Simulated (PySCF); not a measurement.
Geometry relaxation, with input and output: SiNH$_{6}$F (part 1 of 2)

System: SiNH$_{6}$F.
Method: RKS PBE0-D4/def2-TZVP, density fitting (PySCF 2.14.0).

The geometry is a transition state displaced along its imaginary mode. The reaction was set up to form Si1–N7 and F2–H6 and to break Si1–F2 and H6–N7 (atoms counted from 1 in the order of the input); sticks are drawn by distance alone.

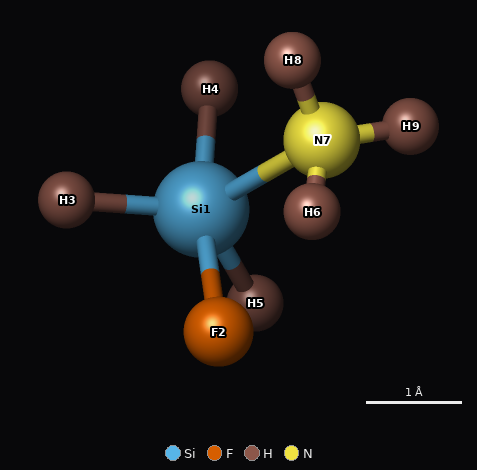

**Figure 1.** The input geometry (ball-and-stick view, seen at a tilt; atoms are numbered from 1 in the order of the input).

### Summary

| quantity | value |
| --- | --- |
| outcome | converged |
| total energy | −12178.1946 eV |
| largest force (length of the vector) at the end | 0.007 eV/Å |
| hardware | 4 threads of Arm Neoverse V2, 23 GiB of memory available, shared host |
| wall time | 4.4 min (CPU time 16 min) |
| peak memory | 1.3 GiB |

### Input file
```python
import json, numpy as np
from pyscf import gto, scf, dft, mp, cc
EV, BOHR = 27.211386245988, 0.529177210903
mol = gto.M(atom="""
Si -0.484124 0.023902 -0.720219
F 1.212992 0.683789 -1.021755
H -0.152888 -1.041292 -1.689889
H -1.778939 -0.582869 -0.119398
H -0.988551 1.375905 -1.046209
H 1.144834 0.237655 0.573049
N 0.437185 -0.109054 0.981141
H 0.562060 -1.056010 1.324553
H 0.047430 0.468075 1.718926
""", basis="def2-tzvp", charge=0, spin=0, max_memory=7225, verbose=0)
def mean_field(mol, dm=None):
    mf = dft.RKS(mol, xc="pbe0").density_fit()
    mf.conv_tol = 1e-9; mf.grids.level = 4
    mf.kernel(dm0=dm)
    if not mf.converged: mf = mf.newton().run(mf.mo_coeff, mf.mo_occ)
    assert mf.converged
    return mf
def d4(mol):
    from pyscf.dispersion.dftd4 import DFTD4Dispersion
    real = gto.M(atom=[(mol.atom_pure_symbol(i), mol.atom_coord(i)) for i in range(9)], unit='B', charge=mol.charge, spin=None, basis='def2-svp', verbose=0)
    r = DFTD4Dispersion(real, xc="pbe0", atm=True).get_dispersion(grad=True); return r["energy"], r["gradient"]
def energy_and_gradient(mol, dm=None):
    mf = mean_field(mol, dm); e, g = d4(mol)
    return mf, (mf.e_tot + e) * EV, (mf.nuc_grad_method().kernel()[:9] + g) * EV / BOHR
out = {}
# rational-function steps on a BFGS-updated Hessian; the first Hessian (eV/A^2) comes from GFN2-xTB
H = np.load("h0.npy"); x = mol.atom_coords(unit="A").ravel(); dm = old = None; trust = 0.2; steps = []
for it in range(90):
    mol.set_geom_(x.reshape(-1, 3), unit="A"); mf, e, g = energy_and_gradient(mol, dm); g = g.ravel(); dm = mf.make_rdm1()
    print(f"relax step {it + 1}: E = {e:.6f} eV, largest force component {abs(g).max():.4f} eV/A", flush=True); steps.append([e, x.reshape(-1, 3).tolist(), (-g).reshape(-1, 3).tolist()])
    if abs(g).max() < 0.008: out['converged'] = True; break
    if old is not None:
        s, z = x - old[0], g - old[1]
        if s @ z > 1e-8: H = H + np.outer(z, z) / (s @ z) - np.outer(H @ s, H @ s) / (s @ H @ s)
        trust = max(0.03, trust / 2) if e > old[2] + 1e-4 else min(0.35, trust * 1.3)
    w, V = np.linalg.eigh(H); w = np.maximum(abs(w), 0.08); f = V.T @ g; M = np.diag(np.append(w, 0.0)); M[-1, :-1] = M[:-1, -1] = f
    dx = V @ (-f / (w - np.linalg.eigvalsh(M)[0])); big = np.linalg.norm(dx.reshape(-1, 3), axis=1).max(); dx *= min(1, trust / big)
    old = (x, g, e); x = x + dx
out.update(energy=e, forces=steps[-1][2], positions=steps[-1][1], steps=steps)
out['s2'] = mf.spin_square()[0]; out['nelec'] = mol.nelec
print(f"Total energy {out['energy']:.6f} eV, <S^2> {out['s2']:.4f}")
json.dump(out, open("out.json", "w"), default=float)
```

Launch command:
```bash
OMP_NUM_THREADS=4 python run.py
```

### Output
```
relax step 1: E = -12176.716418 eV, largest force component 7.7197 eV/A
relax step 2: E = -12177.382425 eV, largest force component 1.4338 eV/A
relax step 3: E = -12177.388654 eV, largest force component 1.8980 eV/A
relax step 4: E = -12177.510327 eV, largest force component 0.9134 eV/A
relax step 5: E = -12177.565667 eV, largest force component 1.2079 eV/A
relax step 6: E = -12177.592937 eV, largest force component 0.6041 eV/A
relax step 7: E = -12177.613296 eV, largest force component 0.4281 eV/A
relax step 8: E = -12177.628128 eV, largest force component 0.3599 eV/A
relax step 9: E = -12177.641788 eV, largest force component 0.1203 eV/A
relax step 10: E = -12177.645553 eV, largest force component 0.1789 eV/A
relax step 11: E = -12177.640707 eV, largest force component 0.3206 eV/A
relax step 12: E = -12177.647241 eV, largest force component 0.0761 eV/A
relax step 13: E = -12177.647317 eV, largest force component 0.0891 eV/A
relax step 14: E = -12177.649068 eV, largest force component 0.0551 eV/A
relax step 15: E = -12177.662080 eV, largest force component 0.2284 eV/A
relax step 16: E = -12177.707868 eV, largest force component 0.5616 eV/A
relax step 17: E = -12177.777246 eV, largest force component 0.5370 eV/A
relax step 18: E = -12177.930473 eV, largest force component 1.4471 eV/A
relax step 19: E = -12178.060416 eV, largest force component 0.7759 eV/A
relax step 20: E = -12177.775692 eV, largest force component 3.1387 eV/A
relax step 21: E = -12178.113338 eV, largest force component 0.7147 eV/A
relax step 22: E = -12177.913097 eV, largest force component 1.5647 eV/A
relax step 23: E = -12178.130783 eV, largest force component 0.6019 eV/A
relax step 24: E = -12178.159860 eV, largest force component 0.2287 eV/A
relax step 25: E = -12178.159042 eV, largest force component 0.5376 eV/A
relax step 26: E = -12178.173474 eV, largest force component 0.4482 eV/A
relax step 27: E = -12178.174350 eV, largest force component 0.3697 eV/A
relax step 28: E = -12178.179464 eV, largest force component 0.3216 eV/A
relax step 29: E = -12178.179780 eV, largest force component 0.4278 eV/A
relax step 30: E = -12178.187332 eV, largest force component 0.1558 eV/A
relax step 31: E = -12178.189574 eV, largest force component 0.0654 eV/A
relax step 32: E = -12178.191161 eV, largest force component 0.1213 eV/A
relax step 33: E = -12178.191205 eV, largest force component 0.1758 eV/A
relax step 34: E = -12178.192124 eV, largest force component 0.1132 eV/A
relax step 35: E = -12178.192475 eV, largest force component 0.0673 eV/A
relax step 36: E = -12178.192723 eV, largest force component 0.0351 eV/A
relax step 37: E = -12178.193003 eV, largest force component 0.0299 eV/A
relax step 38: E = -12178.193460 eV, largest force component 0.0685 eV/A
relax step 39: E = -12178.193986 eV, largest force component 0.0782 eV/A
relax step 40: E = -12178.194382 eV, largest force component 0.0739 eV/A
relax step 41: E = -12178.194534 eV, largest force component 0.0207 eV/A
relax step 42: E = -12178.194604 eV, largest force component 0.0104 eV/A
relax step 43: E = -12178.194625 eV, largest force component 0.0163 eV/A
relax step 44: E = -12178.194637 eV, largest force component 0.0096 eV/A
relax step 45: E = -12178.194641 eV, largest force component 0.0056 eV/A
```

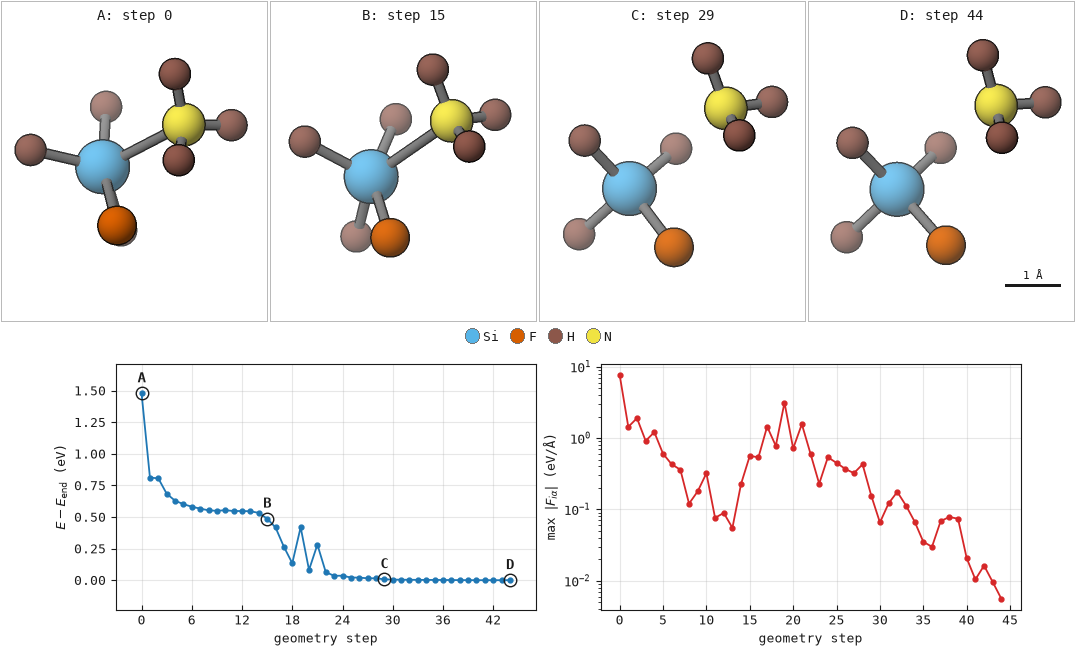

**Figure 2.** Frames of the relaxation (ball-and-stick view, seen at a tilt) above the curves, on which the letters mark them (the first geometry is step 0 here and step 1 in the log).

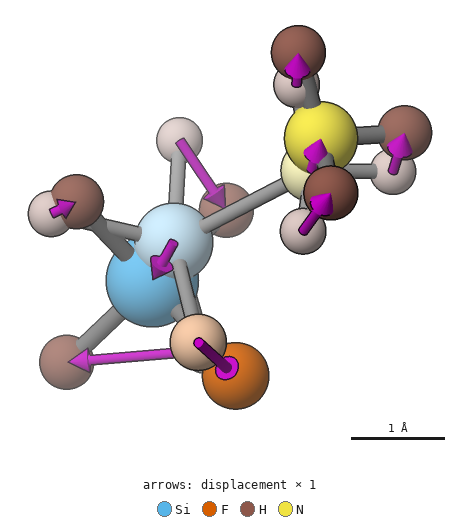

**Figure 3.** Start (faint) and end (solid) with the displacements as pink arrows, at true length (ball-and-stick view, seen at a tilt). The two geometries are laid on each other by the best rigid fit. The energy falls by 1.478 eV in 44 geometry steps. The largest force component goes from 7.7 to 0.0056 eV/Å. The largest move after the best rigid fit is that of H5, 1.52 Å. By element the largest moves are H 1.52 Å, F 1.05 Å, Si 0.55 Å, N 0.48 Å. Among the contacts that change: Si1–N7 1.939 → 2.846 Å, Si1–F2 1.846 → 1.607 Å, H6–N7 0.887 → 1.013 Å, Si1–H4 1.551 → 1.479 Å. Bonds break: Si1–N7 (1.94 → 2.85 Å). Among the angles that change: F2–Si1–H4 166.1° → 111.8°, F2–Si1–H3 86.8° → 111.8°, H3–Si1–H5 126.2° → 107.7°. (Atoms are counted from 1 in the order of the input.)

```
Total energy -12178.194641 eV, <S^2> 0.0000
```

### Trajectory as extended XYZ (Å, eV, eV/Å), 45 frames, from step=1 to step=45
```
9
Properties=species:S:1:pos:R:3:forces:R:3 step=1 energy=-12176.71642
Si   -0.4841    0.0239   -0.7202    0.4229   0.2578  -0.4024
F     1.2130    0.6838   -1.0218   -0.7930  -0.1652  -0.3346
H    -0.1529   -1.0413   -1.6899   -0.1688  -0.1615  -0.0930
H    -1.7789   -0.5829   -0.1194    0.3926   0.1489  -0.0455
H    -0.9886    1.3759   -1.0462   -0.2154   0.0359  -0.0300
H     1.1448    0.2377    0.5730    7.7197   3.3917  -3.0020
N     0.4372   -0.1091    0.9811   -7.4359  -3.6042   4.1156
H     0.5621   -1.0560    1.3246    0.0183   0.1224  -0.0943
H     0.0474    0.4681    1.7189    0.0573  -0.0252  -0.1137
9
Properties=species:S:1:pos:R:3:forces:R:3 step=2 energy=-12177.38242
Si   -0.4422    0.0554   -0.7863   -1.4130  -0.4456  -0.1316
F     1.0672    0.6472   -1.0579    1.4338   0.6635  -0.6461
H    -0.1994   -1.0542   -1.7592   -0.2108  -0.0552  -0.0371
H    -1.7032   -0.5486   -0.1506    0.1279   0.0313   0.0483
H    -1.0399    1.3876   -1.1090   -0.2097  -0.0680  -0.0419
H     1.2777    0.2422    0.7225    1.2649   0.4420  -0.0206
N     0.3991   -0.1252    0.9965   -0.2797  -0.4811   1.3945
H     0.5755   -1.0586    1.3753   -0.4288   0.1496  -0.2326
H     0.0636    0.4547    1.7689   -0.2874  -0.2363  -0.3327
9
Properties=species:S:1:pos:R:3:forces:R:3 step=3 energy=-12177.38865
Si   -0.4811    0.0421   -0.7839    1.6288   0.6098  -0.2013
F     1.2157    0.7010   -1.0582   -1.3158  -0.4590   0.0245
H    -0.2370   -1.0302   -1.7861   -0.0181   0.0234   0.0097
H    -1.6965   -0.5531   -0.1239   -0.1951  -0.1092   0.1600
H    -1.0627    1.3613   -1.1506   -0.0018  -0.0264  -0.0058
H     1.3667    0.2544    0.7945   -1.5692  -0.6097   0.2779
N     0.3943   -0.1301    1.0035    1.8980   0.6830  -0.0824
H     0.5017   -1.0763    1.3569   -0.2138  -0.0581  -0.0888
H    -0.0075    0.4317    1.7487   -0.2150  -0.0534  -0.0950
9
Properties=species:S:1:pos:R:3:forces:R:3 step=4 energy=-12177.51033
Si   -0.4463    0.0572   -0.7928    0.2428   0.1405  -0.2274
F     1.1287    0.6863   -1.1141   -0.5151  -0.2259   0.1860
H    -0.2922   -1.0324   -1.8128   -0.0176   0.0997   0.1349
H    -1.6352   -0.5512   -0.0463    0.1165   0.0307   0.0388
H    -1.1116    1.3443   -1.1816    0.0611  -0.1359   0.0709
H     1.3682    0.2673    0.7458    0.0846  -0.1668   0.7156
N     0.4846   -0.1183    1.0740   -0.4647   0.0978  -0.9134
H     0.5027   -1.0873    1.3663    0.2468   0.0824  -0.0022
H    -0.0110    0.4356    1.7614    0.2434   0.0778  -0.0012
9
Properties=species:S:1:pos:R:3:forces:R:3 step=5 energy=-12177.56567
Si   -0.4343    0.0671   -0.8106   -1.2079  -0.4440   0.1147
F     1.0623    0.6664   -1.1203    0.9486   0.3960  -0.2467
H    -0.3001   -1.0326   -1.8167   -0.0702  -0.0044   0.0426
H    -1.6237   -0.5477   -0.0418    0.1718   0.0816  -0.0804
H    -1.1206    1.3431   -1.1864   -0.0505  -0.0597   0.0293
H     1.3875    0.2560    0.8124   -0.2230  -0.2007   0.4971
N     0.4612   -0.1156    1.0390    0.5130   0.2204  -0.2525
H     0.5273   -1.0723    1.3680   -0.0400  -0.0040  -0.0569
H     0.0176    0.4381    1.7628   -0.0440   0.0150  -0.0451
9
Properties=species:S:1:pos:R:3:forces:R:3 step=6 energy=-12177.59294
Si   -0.5142    0.0299   -0.7661    0.1732   0.1098  -0.1401
F     1.0032    0.6819   -1.2276   -0.3529  -0.1444   0.0799
H    -0.4052   -1.0794   -1.7616   -0.0676  -0.0085   0.0891
H    -1.6351   -0.5900    0.1016    0.1974   0.1075  -0.1419
H    -1.2291    1.2913   -1.1314   -0.0419  -0.0837   0.0740
H     1.4411    0.2927    0.7479   -0.0964  -0.0506   0.0832
N     0.5211   -0.0808    0.9808    0.6041   0.1744   0.1024
H     0.6470   -1.0237    1.3372   -0.2181  -0.0298  -0.0667
H     0.1359    0.4823    1.7336   -0.1964  -0.0742  -0.0810
9
Properties=species:S:1:pos:R:3:forces:R:3 step=7 energy=-12177.61330
Si   -0.4924    0.0447   -0.7840    0.3829   0.1551  -0.1327
F     1.0256    0.6826   -1.2025   -0.1954  -0.0564  -0.0343
H    -0.3821   -1.0781   -1.7605   -0.0296   0.0113  -0.0236
H    -1.6113   -0.5584    0.0391   -0.0979  -0.0856   0.1975
H    -1.2061    1.3082   -1.1289   -0.0286  -0.0043  -0.0344
H     1.4546    0.2829    0.7909   -0.4281  -0.2371   0.2943
N     0.5202   -0.0889    0.9994    0.3924   0.1784  -0.1248
H     0.5823   -1.0471    1.3318   -0.0064   0.0665  -0.0610
H     0.0761    0.4609    1.7295    0.0122  -0.0271  -0.0806
9
Properties=species:S:1:pos:R:3:forces:R:3 step=8 energy=-12177.62813
Si   -0.5101    0.0373   -0.7779   -0.3599  -0.1051  -0.0236
F     0.9473    0.6829   -1.2827    0.0534   0.0086   0.0344
H    -0.4796   -1.0997   -1.7597    0.0033   0.1084   0.1402
H    -1.5593   -0.5779    0.1732    0.1516   0.0901  -0.1227
H    -1.3035    1.2628   -1.1389    0.0917  -0.1510   0.0800
H     1.5126    0.3080    0.7743    0.0205  -0.0559   0.2715
N     0.5934   -0.0610    0.9948   -0.1179   0.0256  -0.2782
H     0.6440   -1.0210    1.3202    0.0671   0.0549  -0.0463
H     0.1340    0.4832    1.7180    0.0916   0.0235  -0.0566
9
Properties=species:S:1:pos:R:3:forces:R:3 step=9 energy=-12177.64179
Si   -0.5229    0.0346   -0.7732   -0.1203  -0.0841   0.0307
F     0.9250    0.6773   -1.3116    0.0402   0.0131   0.0022
H    -0.4996   -1.1145   -1.7309   -0.0137   0.0413   0.0492
H    -1.5562   -0.5685    0.1929    0.0928   0.0432  -0.0408
H    -1.3131    1.2558   -1.1146   -0.0027  -0.0278   0.0106
H     1.5367    0.3055    0.7807   -0.0835  -0.0700   0.1193
N     0.6047   -0.0556    0.9689    0.1008   0.0536  -0.1201
H     0.6596   -1.0138    1.2998   -0.0054   0.0330  -0.0296
H     0.1606    0.4918    1.6988   -0.0072  -0.0040  -0.0226
9
Properties=species:S:1:pos:R:3:forces:R:3 step=10 energy=-12177.64555
Si   -0.5339    0.0169   -0.7673   -0.0157   0.1789   0.0092
F     0.8820    0.6988   -1.3490   -0.0539  -0.0314   0.0328
H    -0.5095   -1.1403   -1.6997    0.0120  -0.0731  -0.0619
H    -1.5169   -0.5984    0.2355    0.0222   0.0349   0.0030
H    -1.3736    1.2117   -1.1107    0.0504  -0.1069   0.0376
H     1.5687    0.3274    0.7865   -0.1025   0.0063   0.0189
N     0.6327   -0.0371    0.9452    0.1016   0.0591   0.0121
H     0.6988   -0.9932    1.2772   -0.0483  -0.0382   0.0001
H     0.1724    0.4998    1.6751    0.0356  -0.0300  -0.0533
9
Properties=species:S:1:pos:R:3:forces:R:3 step=11 energy=-12177.64071
Si   -0.5511    0.0352   -0.7573    0.2134  -0.3206  -0.1240
F     0.8733    0.6335   -1.4021   -0.0912  -0.0261   0.0412
H    -0.6182   -1.1581   -1.6742    0.0049   0.1774   0.1699
H    -1.5151   -0.4986    0.3087    0.0086  -0.0199  -0.0302
H    -1.3483    1.2324   -1.0981   -0.1240   0.2115  -0.0685
H     1.6205    0.2760    0.7755   -0.0203  -0.0925  -0.0936
N     0.6690   -0.0496    0.9184    0.0758  -0.1201   0.0770
H     0.6743   -1.0141    1.2469    0.0418   0.1741  -0.0444
H     0.2454    0.5070    1.6509   -0.1085   0.0169   0.0736
9
Properties=species:S:1:pos:R:3:forces:R:3 step=12 energy=-12177.64724
Si   -0.5341    0.0300   -0.7685   -0.0239  -0.0118   0.0305
F     0.8821    0.6850   -1.3549    0.0761   0.0445  -0.0424
H    -0.5325   -1.1434   -1.6868    0.0000  -0.0269  -0.0196
H    -1.5124   -0.5494    0.2526   -0.0456  -0.0089   0.0231
H    -1.3591    1.2223   -1.1205   -0.0268   0.0100  -0.0130
H     1.5833    0.3009    0.7863    0.0206  -0.0186  -0.0052
N     0.6442   -0.0509    0.9379    0.0142   0.0158   0.0085
H     0.6826   -1.0114    1.2625    0.0024  -0.0042   0.0001
H     0.1924    0.4912    1.6665   -0.0159  -0.0008   0.0168
9
Properties=species:S:1:pos:R:3:forces:R:3 step=13 energy=-12177.64732
Si   -0.5404    0.0252   -0.7645    0.0175   0.0610  -0.0222
F     0.8705    0.6965   -1.3705   -0.0891  -0.0523   0.0618
H    -0.5311   -1.1674   -1.6612    0.0255   0.0224  -0.0001
H    -1.5209   -0.5491    0.2676    0.0433   0.0486  -0.0109
H    -1.3786    1.2094   -1.1363    0.0267  -0.0727   0.0135
H     1.5932    0.3033    0.7691    0.0551   0.0415  -0.0104
N     0.6562   -0.0451    0.9328   -0.0741  -0.0429  -0.0437
H     0.7013   -1.0039    1.2610   -0.0188  -0.0203  -0.0016
H     0.2072    0.4974    1.6629    0.0144   0.0142   0.0119
9
Properties=species:S:1:pos:R:3:forces:R:3 step=14 energy=-12177.64907
Si   -0.5380    0.0345   -0.7664   -0.0158   0.0411  -0.0195
F     0.8736    0.7038   -1.3622   -0.0275  -0.0092   0.0206
H    -0.5262   -1.1628   -1.6554    0.0207   0.0046   0.0040
H    -1.5226   -0.5234    0.2680    0.0143   0.0358  -0.0074
H    -1.3739    1.2130   -1.1578    0.0107  -0.0551   0.0088
H     1.5983    0.2872    0.7741   -0.0282  -0.0189  -0.0006
N     0.6562   -0.0577    0.9295    0.0148  -0.0268   0.0079
H     0.6900   -1.0205    1.2505   -0.0010   0.0249  -0.0171
H     0.2101    0.4823    1.6638    0.0128   0.0031   0.0018
9
Properties=species:S:1:pos:R:3:forces:R:3 step=15 energy=-12177.66208
Si   -0.5414    0.0843   -0.7656   -0.1933  -0.0125  -0.1021
F     0.8621    0.7687   -1.3273    0.1369   0.1232  -0.0368
H    -0.4947   -1.1749   -1.5666   -0.0025   0.0460   0.0526
H    -1.5471   -0.3685    0.2955   -0.0082   0.0652  -0.0189
H    -1.3797    1.2157   -1.2952    0.0096  -0.1456   0.0141
H     1.6261    0.2051    0.7817   -0.2022  -0.1882  -0.0145
N     0.6668   -0.1157    0.9144    0.1968  -0.0737   0.1760
H     0.6533   -1.0949    1.2009    0.0622   0.2284  -0.0640
H     0.2451    0.4173    1.6688    0.0025  -0.0429  -0.0075
9
Properties=species:S:1:pos:R:3:forces:R:3 step=16 energy=-12177.70787
Si   -0.5544    0.1649   -0.7614   -0.4780   0.1068  -0.4115
F     0.8306    0.9134   -1.2581    0.1107   0.1760   0.1516
H    -0.4482   -1.1539   -1.4621   -0.0778   0.1443   0.0862
H    -1.5797   -0.1559    0.3354    0.1717   0.1792  -0.1119
H    -1.4144    1.2160   -1.4778    0.1841  -0.4945   0.1743
H     1.6639    0.0833    0.7869   -0.3832  -0.3376  -0.0454
N     0.6898   -0.2159    0.8967    0.2646  -0.1936   0.3838
H     0.6329   -1.2172    1.1227    0.1489   0.5616  -0.1234
H     0.2958    0.2896    1.6882    0.0583  -0.1409  -0.1009
9
Properties=species:S:1:pos:R:3:forces:R:3 step=17 energy=-12177.77725
Si   -0.5750    0.2281   -0.7703   -0.0590   0.5370  -0.0729
F     0.7925    1.0692   -1.1646   -0.0756  -0.0548   0.3834
H    -0.4642   -1.0072   -1.5456    0.0293  -0.4168  -0.1258
H    -1.5578   -0.0849    0.3290    0.0165   0.0362   0.1399
H    -1.4532    1.2343   -1.4381   -0.1185  -0.0204  -0.2516
H     1.6633   -0.0085    0.7860    0.2071  -0.0103  -0.0360
N     0.7086   -0.3171    0.8989   -0.1109  -0.1646   0.1566
H     0.6919   -1.3234    1.0605   -0.0155   0.2326  -0.0388
H     0.3113    0.1342    1.7212    0.1268  -0.1410  -0.1566
```
